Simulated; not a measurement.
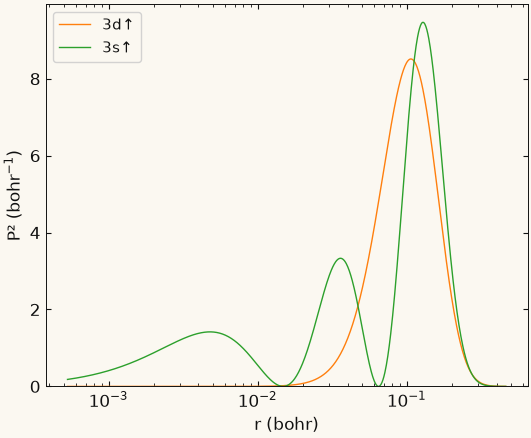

System: the Am⁶⁹⁺ ion, configuration [Ar] 3d8 (high spin). Level of theory: scalar-relativistic Kohn-Sham, r2SCAN, spin-polarised, spherical densities, finite nucleus. Computed with the in-house radial solver.

The plot shows the radial probability densities P² of 3s up and 3d up.

> Describe it and give its main numbers.

3d up: outer maximum at 0.106 bohr, ⟨r⟩ = 0.127 bohr, 0 nodes, eigenvalue −8438 eV; 3s up: outer maximum at 0.128 bohr, ⟨r⟩ = 0.137 bohr, 2 nodes, eigenvalue −10.55 keV.

Cost: the run behind this took 0.2 s of wall time on one thread (processor not recorded).
